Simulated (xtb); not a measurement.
## Energy and gradient calculation, with input and output: B2NH5

The run: energy and gradient calculation of B2NH5, SMILES BBN. Method and program: GFN2-xTB (xtb 6.7.1 later snapshot).

The geometry comes from this level: GFN2-xTB.

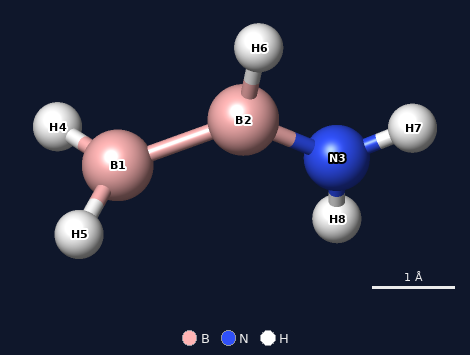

**Figure 1.** The input geometry (ball-and-stick view, seen at a tilt; atoms are numbered from 1 in the order of the input).

**Results in brief**

| quantity | value |
| --- | --- |
| outcome | converged |
| electrons treated | 16 |
| total energy | −7.924712 hartree |
| dispersion energy | −0.002569 hartree |
| basis functions | 17 |
| largest force | 0.003 eV/Å |
| HOMO | −9.76 eV |
| LUMO | −6.47 eV |
| dipole moment | 2.01 D |
| hardware | 1 thread of Arm Neoverse V1, 24 GiB of memory available, shared host |
| peak memory | 0.073 GiB |

**Input (struc.tmol)**
```
$coord
     -1.842350690681      1.186407855563     -1.455391472142  b
      0.715072365558      0.587383571317      0.221967230599  b
      1.339211110000     -1.703739279440      1.334864739913  n
     -1.902255008832      0.969939727987     -3.664462414568  h
     -3.700083752017      2.006152151164     -0.557072364278  h
      2.210752798677      2.222525792434      0.548209548754  h
      2.920892979050     -2.003128589365      2.350214586675  h
      0.258779095506     -3.265560126921      1.221670145048  h
$end
```

Launch command:
```bash
xtb struc.tmol --grad --parallel 1 | tee run.log
```

**Log**
```
* xtb version 6.7.1
   ID    Z sym.   atoms
    1    5 b      1, 2
    2    7 n      3
    3    1 h      4-8

           -------------------------------------------------
          |                Calculation Setup                |
           -------------------------------------------------

          program call               : xtb struc.tmol --grad --parallel 1
          coordinate file            : struc.tmol
          omp threads                :                     1

           -------------------------------------------------
          |                 G F N 2 - x T B                 |
           -------------------------------------------------

      * Hamiltonian:
        H0-scaling (s, p, d)           1.850000    2.230000    2.230000
        zeta-weighting                 0.500000
      * Dispersion:
        s8                             2.700000
        a1                             0.520000
        a2                             5.000000
        s9                             5.000000
      * Repulsion:
        kExp                           1.500000    1.000000
        rExp                           1.000000
      * Coulomb:
        alpha                          2.000000
        third order                    shell-resolved
        anisotropic                    true
        a3                             3.000000
        a5                             4.000000
        cn-shift                       1.200000
        cn-exp                         4.000000
        max-rad                        5.000000

          ...................................................
          :                      SETUP                      :
          :.................................................:
          :  # basis functions                  17          :
          :  # atomic orbitals                  17          :
          :  # shells                           11          :
          :  # electrons                        16          :
          :  max. iterations                   250          :
          :  Hamiltonian                  GFN2-xTB          :
          :  restarted?                      false          :
          :  GBSA solvation                  false          :
          :  PC potential                    false          :
          :  electronic temp.          300.0000000     K    :
          :  accuracy                    1.0000000          :
          :  -> integral cutoff          0.2500000E+02      :
          :  -> integral neglect         0.1000000E-07      :
          :  -> SCF convergence          0.1000000E-05 Eh   :
          :  -> wf. convergence          0.1000000E-03 e    :
          :  Broyden damping             0.4000000          :
          :  net charge                          0          :
          :  unpaired electrons                  0          :
          ...................................................

 iter      E             dE          RMSdq      gap      omega  full diag
   1     -7.9214904 -0.792149E+01  0.122E+01    3.03       0.0  T
   2     -8.0144162 -0.929258E-01  0.798E+00    2.95       1.0  T
   3     -8.0210702 -0.665398E-02  0.194E+00    3.18       1.0  T
   4     -8.0248614 -0.379124E-02  0.764E-01    3.45       1.0  T
   5     -8.0267496 -0.188814E-02  0.363E-01    3.23       1.0  T
   6     -8.0273780 -0.628453E-03  0.112E-01    3.32       1.0  T
   7     -8.0274054 -0.273923E-04  0.146E-02    3.30       2.4  T
   8     -8.0274054 -0.143503E-07  0.749E-03    3.30       4.7  T
   9     -8.0274055 -0.449257E-07  0.127E-03    3.30      27.9  T
  10     -8.0274055  0.747644E-08  0.143E-03    3.30      24.7  T
  11     -8.0274055 -0.135565E-07  0.155E-04    3.30     228.3  T
  12     -8.0274055 -0.600320E-10  0.776E-05    3.30     455.5  T

   *** convergence criteria satisfied after 12 iterations ***

         #    Occupation            Energy/Eh            Energy/eV
      -------------------------------------------------------------
         1        2.0000           -0.5906829             -16.0733
         2        2.0000           -0.5164887             -14.0544
         3        2.0000           -0.5021986             -13.6655
         4        2.0000           -0.4695922             -12.7783
         5        2.0000           -0.4224830             -11.4963
         6        2.0000           -0.4177724             -11.3682
         7        2.0000           -0.4001585             -10.8889
         8        2.0000           -0.3588285              -9.7642 (HOMO)
         9                         -0.2375916              -6.4652 (LUMO)
        10                         -0.1679284              -4.5696
        11                          0.0714024               1.9430
        12                          0.1885166               5.1298
        13                          0.3586496               9.7594
       ...                                ...                  ...
        17                          0.5164383              14.0530
      -------------------------------------------------------------
                  HL-Gap            0.1212369 Eh            3.2990 eV
             Fermi-level           -0.2982101 Eh           -8.1147 eV

 SCC (total)                   0 d,  0 h,  0 min,  0.002 sec
 SCC setup                      ...        0 min,  0.000 sec (  2.399%)
 Dispersion                     ...        0 min,  0.000 sec (  1.157%)
 classical contributions        ...        0 min,  0.000 sec (  0.275%)
 integral evaluation            ...        0 min,  0.000 sec (  9.452%)
 iterations                     ...        0 min,  0.002 sec ( 62.290%)
 molecular gradient             ...        0 min,  0.001 sec ( 20.288%)
 printout                       ...        0 min,  0.000 sec (  3.607%)

         :::::::::::::::::::::::::::::::::::::::::::::::::::::
         ::                     SUMMARY                     ::
         :::::::::::::::::::::::::::::::::::::::::::::::::::::
         :: total energy              -7.924711832509 Eh    ::
         :: gradient norm              0.000120707870 Eh/a0 ::
         :: HOMO-LUMO gap              3.299023814990 eV    ::
         ::.................................................::
         :: SCC energy                -8.027404818662 Eh    ::
         :: -> isotropic ES            0.040842090660 Eh    ::
         :: -> anisotropic ES          0.007242999128 Eh    ::
         :: -> anisotropic XC          0.000114998091 Eh    ::
         :: -> dispersion             -0.002568807846 Eh    ::
         :: repulsion energy           0.102692986152 Eh    ::
         :: add. restraining           0.000000000000 Eh    ::
         :: total charge              -0.000000000000 e     ::
         :::::::::::::::::::::::::::::::::::::::::::::::::::::

           -------------------------------------------------
          |                Property Printout                |
           -------------------------------------------------

    * Orbital Energies and Occupations

         #    Occupation            Energy/Eh            Energy/eV
      -------------------------------------------------------------
         1        2.0000           -0.5906829             -16.0733
         2        2.0000           -0.5164887             -14.0544
         3        2.0000           -0.5021986             -13.6655
         4        2.0000           -0.4695922             -12.7783
         5        2.0000           -0.4224830             -11.4963
         6        2.0000           -0.4177724             -11.3682
         7        2.0000           -0.4001585             -10.8889
         8        2.0000           -0.3588285              -9.7642 (HOMO)
         9                         -0.2375916              -6.4652 (LUMO)
        10                         -0.1679284              -4.5696
        11                          0.0714024               1.9430
        12                          0.1885166               5.1298
        13                          0.3586496               9.7594
        14                          0.3980945              10.8327
        15                          0.4168987              11.3444
        16                          0.4607521              12.5377
        17                          0.5164383              14.0530
      -------------------------------------------------------------
                  HL-Gap            0.1212369 Eh            3.2990 eV
             Fermi-level           -0.2982101 Eh           -8.1147 eV

     #   Z          covCN         q      C6AA      α(0)
     1   5          2.837     0.169    18.702     7.222
     2   5          2.736     0.165    18.872     7.275
     3   7          2.561    -0.311    28.027     7.862
     4   1          0.937    -0.104     5.692     3.730
     5   1          0.937    -0.104     5.692     3.730
     6   1          0.933    -0.110     5.932     3.808
     7   1          0.860     0.150     1.398     1.852
     8   1          0.860     0.144     1.440     1.879

 Mol. C6AA /au·bohr⁶  :        552.584732
 Mol. C8AA /au·bohr⁸  :      12700.886761
 Mol. α(0) /au        :         37.359422

Wiberg/Mayer (AO) data.
largest (>0.10) Wiberg bond orders for each atom

 ---------------------------------------------------------------------------
     #   Z sym  total        # sym  WBO       # sym  WBO       # sym  WBO
 ---------------------------------------------------------------------------
     1   5      3.046 --     2      1.044     5      0.970     4      0.970
     2   5      3.428 --     3      1.419     1      1.044     6      0.937
     3   7      3.372 --     2      1.419     8      0.966     7      0.961
     4   1      0.989 --     1      0.970
     5   1      0.989 --     1      0.970
     6   1      0.988 --     2      0.937
     7   1      0.977 --     3      0.961
     8   1      0.979 --     3      0.966
 ---------------------------------------------------------------------------

Topologies differ in total number of bonds
Writing topology from bond orders to xtbtopo.mol

molecular dipole:
                 x           y           z       tot (Debye)
 q only:        0.205      -0.500       0.283
   full:        0.234      -0.666       0.355       2.008
molecular quadrupole (traceless):
                xx          xy          yy          xz          yz          zz
 q only:       -0.880      -0.259       1.247      -0.104      -0.745      -0.368
  q+dip:       -0.099      -0.814       0.778       1.295      -1.340      -0.679
   full:       -1.050      -0.225       2.047       0.461      -1.378      -0.997

           -------------------------------------------------
          | TOTAL ENERGY               -7.924711832509 Eh   |
          | GRADIENT NORM               0.000120707870 Eh/α |
          | HOMO-LUMO GAP               3.299023814990 eV   |
           -------------------------------------------------

------------------------------------------------------------------------
------------------------------------------------------------------------
 total:
 *  cpu-time:     0 d,  0 h,  0 min,  0.010 sec
 * ratio c/w:     1.000 speedup
 SCF:
 *  cpu-time:     0 d,  0 h,  0 min,  0.003 sec
 * ratio c/w:     0.999 speedup
```

**Standard error**
```
normal termination of xtb
```

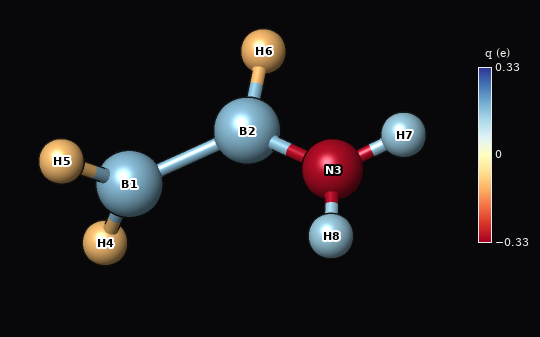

**Figure 2.** Mulliken charges, as the colour of each atom (ball-and-stick view, seen at a tilt; atoms are numbered from 1 in the order of the input). By element: B +0.17, N −0.31 and H −0.11 to +0.15 e.
